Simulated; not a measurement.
# Fe(100) + 1 ML F (top) / vacuum / Fe(100): current against voltage, part 2 of 3

Wanted: I(V), the biased transmission and the potential profile of Fe(100) + 1 ML F (top) / vacuum / Fe(100).

unnamed code; plane-wave DFT, PBE, PAW files, collinear spin; relaxation of a short slab with its outermost layers held (the session's first sound run).

So far. Step 2 (Relaxing the junction's middle): The largest force component on a free atom ends at 0.0089 eV/Å, under the tolerance of 0.03, after 6 steps.

**3. Current against voltage**

This step: plane-wave DFT, PBE, PAW files, collinear spin; density and current solved under bias between two reservoirs (Landauer), middle relaxed in a short slab, bulk layers laid on.

System of this step: Fe(100) + 1 ML F (top) / vacuum / Fe(100). The cell holds 32 atoms: 31 Fe and 1 F. Cell: a = 2.866 Å, b = 2.866 Å, c = 61.477 Å, α = 90.0°, β = 90.0°, γ = 90.0°. It derives from Fe. Regions: left lead, 17 atoms (16 Fe and 1 F); right lead, 15 atoms (15 Fe). Vacuum lies along c.

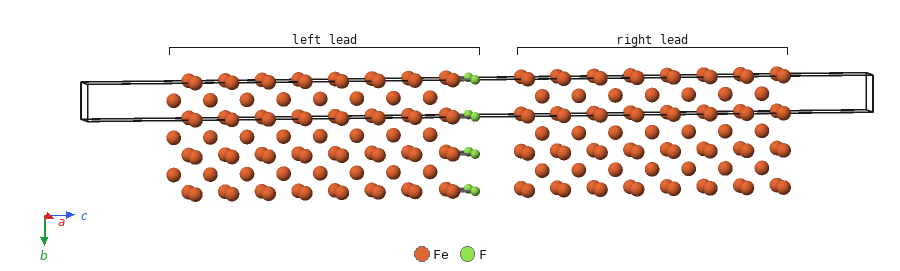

The cell of this step (iron orange, fluorine green). 1×3×1 cells are drawn. Some periodic images of atoms are drawn too.

The input, input.yaml:

```yaml
crystal:
  lattice:
    - [2.8665, 0.0, 0.0]
    - [0.0, 2.8665, 0.0]
    - [0.0, 0.0, 61.4773468612]
  atoms:
    - { symbol: Fe, position: [0.5, 0.5, 0.113863079], spin: 3.0 }
    - { symbol: Fe, position: [0.0, 0.0, 0.1371765444], spin: 3.0 }
    - { symbol: Fe, position: [0.5, 0.5, 0.1604900098], spin: 3.0 }
    - { symbol: Fe, position: [0.0, 0.0, 0.1838034752], spin: 3.0 }
    - { symbol: Fe, position: [0.5, 0.5, 0.2071169406], spin: 3.0 }
    - { symbol: Fe, position: [0.0, 0.0, 0.230430406], spin: 3.0 }
    - { symbol: Fe, position: [0.5, 0.5, 0.2537438715], spin: 3.0 }
    - { symbol: Fe, position: [0.0, 0.0, 0.2770573369], spin: 3.0 }
    - { symbol: Fe, position: [0.5, 0.5, 0.3003708023], spin: 3.0 }
    - { symbol: Fe, position: [0.0, 0.0, 0.3236842677], spin: 3.0 }
    - { symbol: Fe, position: [0.5, 0.5, 0.3469977331], spin: 3.0 }
    - { symbol: Fe, position: [0.0, 0.0, 0.3703111986], spin: 3.0 }
    - { symbol: Fe, position: [0.5, 0.5, 0.393624664], spin: 3.0 }
    - { symbol: Fe, position: [0.0, 0.0, 0.4169381294], spin: 3.0 }
    - { symbol: Fe, position: [0.5, 0.5, 0.4402614414], spin: 3.0 }
    - { symbol: Fe, position: [0.0, 0.0, 0.4649691943], spin: 3.0 }
    - { symbol: F, position: [0.0, 0.0, 0.493471341] }
    - { symbol: Fe, position: [0.0, 0.0, 0.5604542933], spin: 3.0 }
    - { symbol: Fe, position: [0.5, 0.5, 0.5830618706], spin: 3.0 }
    - { symbol: Fe, position: [0.0, 0.0, 0.606375336], spin: 3.0 }
    - { symbol: Fe, position: [0.5, 0.5, 0.6296888014], spin: 3.0 }
    - { symbol: Fe, position: [0.0, 0.0, 0.6530022669], spin: 3.0 }
    - { symbol: Fe, position: [0.5, 0.5, 0.6763157323], spin: 3.0 }
    - { symbol: Fe, position: [0.0, 0.0, 0.6996291977], spin: 3.0 }
    - { symbol: Fe, position: [0.5, 0.5, 0.7229426631], spin: 3.0 }
    - { symbol: Fe, position: [0.0, 0.0, 0.7462561285], spin: 3.0 }
    - { symbol: Fe, position: [0.5, 0.5, 0.769569594], spin: 3.0 }
    - { symbol: Fe, position: [0.0, 0.0, 0.7928830594], spin: 3.0 }
    - { symbol: Fe, position: [0.5, 0.5, 0.8161965248], spin: 3.0 }
    - { symbol: Fe, position: [0.0, 0.0, 0.8395099902], spin: 3.0 }
    - { symbol: Fe, position: [0.5, 0.5, 0.8628234556], spin: 3.0 }
    - { symbol: Fe, position: [0.0, 0.0, 0.886136921], spin: 3.0 }
magnetization:
  spin_polarized: true
kpoints:
  mp_grid: { grid: [7, 7, 1] }
hamiltonian:
  xc: pbe
scf:
  occupations: { method: fermi_dirac, width: 0.1 }
  max_iter: 80
output:
  current_voltage:
    leads: [[5, 7], [25, 27]]
    bias: [0.5, -0.5, 1.0, -1.0]
    kmesh: [14, 14]
    de: 0.036
    electrode_ends: [16, 17]
  write_potential: true
  write_density: true
  volumetric_format: npy
  elf: true
```

The run is started by

```bash
> dft run input.yaml --threads 8 --pin off --max-ram 15360MiB --backend cpu --events-out ev --progress --plain --runs-dir out
```

Numbers of over 12 decimals in the logs are rounded to 6 here.

Output:

```text
[...]
Crystal: 32 atoms, lattice volume = 505.148 Å³
Basis set: ecut = 420 eV, 9873 PW (Γ)
Bands: 358, of which v1, the nominal top of the filled ones, is band 252 counted from 1 (251 counted from 0)
Symmetry: 8 space group operations
[...]
k-points: 10 of 49
[...]
Starting moments: Σ|m| = 93 μB on 31 of 32 sites
[...]
SCF iter   1: F=—  HF=-139700.521581 eV  |F-HF|=—  |Δ(HF+E_count)|=         —  Δρ=8.31e-2 (↑8.31e-2 ↓5.61e-2)  dr2=1.13e2  dr2_m=1.26e1  M=73.655 μB ∫|m|=74.837 μB  β_m=0.30  ethr=3.10e-3  ⟨swp⟩=6.8  Hψ=28776  notcnv=0  defer=469
[...]
SCF iter  16: F=-139698.979666 eV  HF=-139698.979666 eV  |F-HF|=3.56e-8  |Δ(HF+E_count)|=   5.24e-9  Δρ=1.30e-6 (↑1.30e-6 ↓7.30e-7)  dr2=3.81e-8  dr2_m=1.18e-9  M=73.737 μB ∫|m|=77.441 μB  ethr=1.70e-11  ⟨swp⟩=11.8  Hψ=40818  notcnv=0
SCF 1 converged in 16 iterations: F = -139698.979666 eV  dr2 = 3.81e-8
[...]
bias +0 V, iteration  1: dr2 2.56e-1 eV, mean Fermi level 11.8767 eV
bias +0 V, iteration  2: dr2 1.21e-1 eV, mean Fermi level 11.8785 eV
bias +0 V, iteration  3: dr2 3.06e-3 eV, mean Fermi level 11.8771 eV
bias +0 V, iteration  4: dr2 4.58e-4 eV, mean Fermi level 11.8803 eV
bias +0 V, iteration  5: dr2 9.16e-4 eV, mean Fermi level 11.8785 eV
bias +0 V, iteration  6: dr2 4.06e-4 eV, mean Fermi level 11.8796 eV
bias +0 V, iteration  7: dr2 3.11e-4 eV, mean Fermi level 11.8787 eV
bias +0 V, iteration  8: dr2 3.91e-5 eV, mean Fermi level 11.8797 eV
bias +0 V, iteration  9: dr2 7.52e-5 eV, mean Fermi level 11.8793 eV
bias +0 V, iteration 10: dr2 1.38e-5 eV, mean Fermi level 11.8794 eV
bias +0 V, iteration 11: dr2 2.77e-6 eV, mean Fermi level 11.8794 eV
bias +0 V, iteration 12: dr2 2.69e-7 eV, mean Fermi level 11.8794 eV
bias +0 V, iteration 13: dr2 1.61e-7 eV, mean Fermi level 11.8795 eV
bias +0 V, iteration 14: dr2 2.54e-7 eV, mean Fermi level 11.8794 eV
bias +0 V, iteration 15: dr2 7.82e-8 eV, mean Fermi level 11.8795 eV
bias +0.5 V, iteration  1: dr2 1.21e3 eV, mean Fermi level 11.9074 eV
bias +0.5 V, iteration  2: dr2 1.31e2 eV, mean Fermi level 11.8630 eV
bias +0.5 V, iteration  3: dr2 1.87e1 eV, mean Fermi level 11.8684 eV
bias +0.5 V, iteration  4: dr2 7.56e-1 eV, mean Fermi level 11.8800 eV
bias +0.5 V, iteration  5: dr2 5.07e-1 eV, mean Fermi level 11.8674 eV
bias +0.5 V, iteration  6: dr2 1.46e-1 eV, mean Fermi level 11.8796 eV
bias +0.5 V, iteration  7: dr2 2.43e-1 eV, mean Fermi level 11.8629 eV
bias +0.5 V, iteration  8: dr2 2.40e-1 eV, mean Fermi level 11.8701 eV
bias +0.5 V, iteration  9: dr2 8.31e-3 eV, mean Fermi level 11.8707 eV
bias +0.5 V, iteration 10: dr2 3.52e-3 eV, mean Fermi level 11.8724 eV
bias +0.5 V, iteration 11: dr2 2.37e-3 eV, mean Fermi level 11.8716 eV
bias +0.5 V, iteration 12: dr2 4.11e-3 eV, mean Fermi level 11.8716 eV
bias +0.5 V, iteration 13: dr2 8.20e-4 eV, mean Fermi level 11.8718 eV
bias +0.5 V, iteration 14: dr2 2.43e-4 eV, mean Fermi level 11.8718 eV
bias +0.5 V, iteration 15: dr2 8.04e-5 eV, mean Fermi level 11.8717 eV
bias +0.5 V, iteration 16: dr2 6.62e-5 eV, mean Fermi level 11.8721 eV
bias +0.5 V, iteration 17: dr2 5.86e-5 eV, mean Fermi level 11.8719 eV
bias +0.5 V, iteration 18: dr2 2.14e-5 eV, mean Fermi level 11.8719 eV
bias +0.5 V, iteration 19: dr2 3.88e-6 eV, mean Fermi level 11.8719 eV
bias +0.5 V, iteration 20: dr2 2.42e-7 eV, mean Fermi level 11.8719 eV
bias +0.5 V, iteration 21: dr2 4.97e-7 eV, mean Fermi level 11.8719 eV
bias +0.5 V, iteration 22: dr2 1.29e-6 eV, mean Fermi level 11.8719 eV
bias +0.5 V, iteration 23: dr2 9.52e-7 eV, mean Fermi level 11.8719 eV
bias +0.5 V, iteration 24: dr2 1.94e-7 eV, mean Fermi level 11.8719 eV
bias +0.5 V, iteration 25: dr2 4.43e-8 eV, mean Fermi level 11.8719 eV
[...]
bias +1 V, iteration 12: dr2 8.11e-8 eV, mean Fermi level 11.8642 eV
bias -1 V, iteration  1: dr2 1.04e-2 eV, mean Fermi level 11.8955 eV
bias -1 V, iteration  2: dr2 1.85e-3 eV, mean Fermi level 11.8947 eV
bias -1 V, iteration  3: dr2 1.71e-4 eV, mean Fermi level 11.8944 eV
bias -1 V, iteration  4: dr2 1.12e-4 eV, mean Fermi level 11.8946 eV
bias -1 V, iteration  5: dr2 7.13e-5 eV, mean Fermi level 11.8943 eV
bias -1 V, iteration  6: dr2 3.70e-5 eV, mean Fermi level 11.8945 eV
bias -1 V, iteration  7: dr2 2.17e-5 eV, mean Fermi level 11.8944 eV
bias -1 V, iteration  8: dr2 4.73e-6 eV, mean Fermi level 11.8945 eV
bias -1 V, iteration  9: dr2 2.06e-6 eV, mean Fermi level 11.8944 eV
bias -1 V, iteration 10: dr2 1.61e-7 eV, mean Fermi level 11.8944 eV
bias -1 V, iteration 11: dr2 4.14e-8 eV, mean Fermi level 11.8944 eV
transmission: 232 of 2304 steps passed
transmission: 472 of 2304 steps passed
[...]
transmission: 2304 of 2304 steps passed
[...]
SCF converged after 16 iterations
Magnetization: 73.7373 μB (288.3686 up, 214.6314 down)
Absolute magnetization: 77.4431 μB (∫|ρ↑−ρ↓|, with the PAW one-centre terms)
[...]
Per-site moments (μB) at R_I (Å): [(2.983899, 1.024016), (2.416636, 1.024016), (2.413453, 1.024016), (2.293850, 1.024016), (2.297101, 1.024016), (2.276788, 1.024016), (2.279487, 1.024016), (2.268673, 1.024016), (2.275678, 1.024016), (2.274833, 1.024016), (2.285431, 1.024016), (2.259133, 1.024016), (2.277248, 1.024016), (2.233173, 1.024016), (2.451638, 1.024160), (2.669060, 0.722797), (0.167171, 0.722797), (3.000569,  [...]
Free energy (F): -139698.979666 eV
[...]
Internal energy: -139697.936586 eV  (E = F + TS)
E sigma→0 (E₀):  -139698.458126 eV
Entropy (-TS):   -1.043080 eV (-32.596 meV/atom)
Fermi energy:    11.873075 eV
[...]
--- Band table (eV; the first three rows and the last of 20) ---
  k-point 0 ↑: bands = [... 248 lower, 10.6599, 10.7515, 10.7537, 10.7602, 10.7602, 10.7619, 10.8104, 10.8109, ... 102 higher]
  k-point 1 ↑: bands = [... 248 lower, 10.6317, 10.6359, 10.6491, 10.7141, 10.7168, 10.7614, 10.8134, 10.8192, ... 102 higher]
  k-point 2 ↑: bands = [... 248 lower, 10.6538, 10.6568, 10.6741, 10.6909, 10.7288, 10.7316, 10.7336, 10.7338, ... 102 higher]
  k-point 9 ↓: bands = [... 248 lower, 13.8073, 13.8085, 13.8183, 13.8248, 13.8347, 13.8376, 13.8398, 13.8461, ... 102 higher]
--- Current–voltage curve ---
  leads      : [5, 7] from 7.00 to 27.07 and [25, 27] from 35.85 to 54.48 Å, reservoirs outside 19.77 and 42.62
  electrodes : end at 30.34 and 34.46 Å
  density    : 380 bands, filled at a thermal energy of 1.000e-1 eV; current at 300 K
  bias (V)   current (A)   every other point   every other energy   edges, levels   drop (V)   electrons moved   misfit (meV)   iterations
        +0      0.0000e0            0.0000e0             0.0000e0        0.0000e0     +0.000            0.00e0           44.6   15
      +0.5     1.5260e-7           1.4896e-7            1.5326e-7       2.5900e-8     +0.499           7.94e-3           44.9   25
      -0.5    -8.5741e-8          -8.6205e-8           -8.5786e-8       9.4403e-9     -0.499          -8.01e-3           45.2   10
        +1     4.7628e-7           4.7124e-7            4.7547e-7       1.5184e-8     +0.997           1.58e-2           44.9   12
        -1    -1.5986e-7          -1.5391e-7           -1.5786e-7       8.7404e-9     -0.998          -1.61e-2           45.7   11
  At 0 V the conductance is 2.0475e-7 S, 2.4918e12 S/m².
```

It took 48 min on 8 threads of Arm Neoverse V1, shared host; peak memory 9.5 GiB.

Reading the cycles: dr2 is the Hartree energy of the density residual (eV), the measure of convergence; HF is the Harris–Foulkes estimate of the energy, which meets the free energy F at convergence.

This step gave:

| Property | Result |
| --- | --- |
| free energy | -139698.9797 eV |
| energy at zero smearing | -139698.4581 eV |
| Fermi energy | 11.87 eV |
| magnetization | 73.74 μB |
| absolute magnetization | 77.44 μB |
| conductance at 0 V | 2.49e12 S/m² |
| conductance at 0 V per cell | 0.002643 G₀ |
| current at 0.5 V | 1.53e-7 A |
| voltage drop at 0.5 V | 0.4991 V |
| current at -0.5 V | -8.57e-8 A |
| voltage drop at -0.5 V | -0.4993 V |
| current at 1 V | 4.76e-7 A |
| voltage drop at 1 V | 0.9968 V |
| current at -1 V | -1.60e-7 A |
| voltage drop at -1 V | -0.9984 V |
| cell area | 8.217 Å² |

Cell area 8.217 Å². Current through one cell against bias:

```tsv
bias (V)	I (nA)	current ampere up (nA)	current_ampere down (nA)
-1.000	-160	-146	-13.5
-0.500	-85.7	-82.3	-3.40
0.000	0	0	0
0.500	153	136	16.4
1.000	476	454	22.2
```

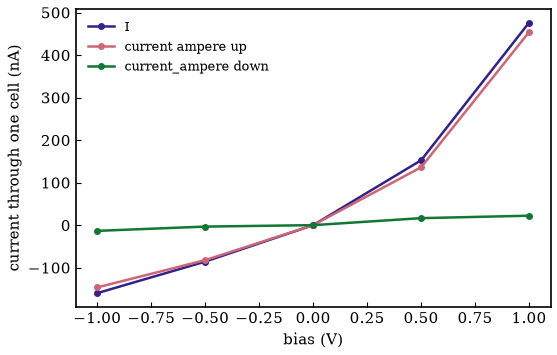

Current through one cell against bias.

Curves for up to five of the biases; the window between the two Fermi levels is ±V/2. Transmission per spin, zone mean, spin up against energy, zero at the mean Fermi level; read off at these points:

```tsv
energy (eV)	0 V	0.5 V	-0.5 V	1 V	-1 V
-0.60	-	-	-	0.00714	0.00134
-0.43	-	0.0108	0.00435	0.0149	0.00349
-0.40	-	0.0123	0.00432	0.0170	0.00329
-0.32	-	0.0109	0.00405	0.0218	0.00307
-0.20	0.00551	0.00828	0.00406	0.0153	0.00332
-0.11	0.00515	0.00716	0.00406	0.0210	0.00353
0.00	0.00504	0.00714	0.00414	0.0110	0.00376
0.04	0.00523	0.00666	0.00434	0.0103	0.00384
0.20	0.00478	0.00618	0.00459	0.00838	0.00408
0.25	0.00536	0.00613	0.00449	0.00783	0.00422
0.40	-	0.00590	0.00471	0.00709	0.00445
0.47	-	0.00589	0.00556	0.00700	0.00461
0.60	-	-	-	0.00676	0.00485
```

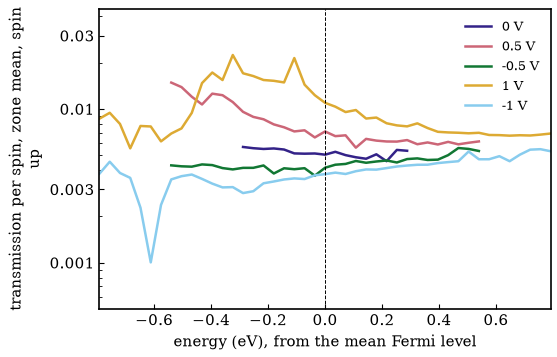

Transmission per spin, zone mean, spin up against energy.

Curves for up to five of the biases; the window between the two Fermi levels is ±V/2. Table of transmission per spin, zone mean, spin down by energy, zero at the mean Fermi level; read off at these points:

```tsv
energy (eV)	0 V	0.5 V	-0.5 V	1 V	-1 V
-0.70	-	-	-	1.6e-4	8.7e-5
-0.60	-	-	-	2.0e-4	4.4e-5
-0.50	-	3.9e-4	3.6e-4	3.7e-4	3.3e-5
-0.43	-	2.8e-4	2.7e-4	0.00376	6.3e-5
-0.40	-	2.7e-4	2.5e-4	0.00186	6.8e-5
-0.30	-	3.4e-4	1.9e-4	4.2e-4	1.1e-4
-0.20	2.0e-4	0.00181	1.6e-4	6.0e-4	2.6e-4
-0.18	2.0e-4	0.00394	1.6e-4	3.2e-4	3.0e-4
-0.10	1.7e-4	3.3e-4	1.1e-4	4.8e-4	2.5e-4
0.00	1.4e-4	3.0e-4	1.7e-4	1.6e-4	1.9e-4
0.07	2.6e-4	1.9e-4	2.0e-4	1.6e-4	4.7e-4
0.10	2.0e-4	3.6e-4	2.0e-4	2.2e-4	2.7e-4
0.14	1.7e-4	9.6e-4	1.4e-4	2.4e-4	2.3e-4
0.18	5.1e-4	4.9e-5	1.1e-4	2.7e-4	4.9e-4
0.20	3.8e-4	4.5e-5	1.1e-4	2.1e-4	3.4e-4
0.30	-	4.6e-5	3.2e-4	2.5e-4	2.3e-4
0.32	-	1.2e-4	0.00223	2.9e-4	2.2e-4
0.40	-	3.1e-5	4.6e-4	2.3e-4	3.9e-4
0.43	-	3.7e-5	0.00329	2.2e-4	5.4e-4
0.50	-	1.1e-4	8.5e-4	1.8e-4	0.00149
0.60	-	-	-	2.0e-4	0.00380
0.70	-	-	-	5.6e-4	0.00185
```

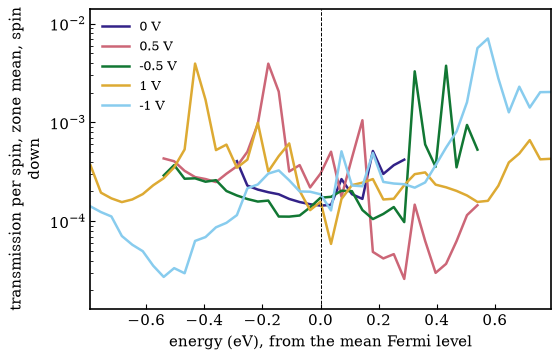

Transmission per spin, zone mean, spin down, plotted against energy.

(Part 2 of 3 ends here.)

[Logs are printed without paths, hosts, clocks, repeated set-up lines and the standing remarks that a program may print on its own settings, such as how far it seeks lower states.]

[Hosts, paths, dates, database ids (printed as entryN), source tags and the programs' standing remarks are cut or masked in the printed files.]
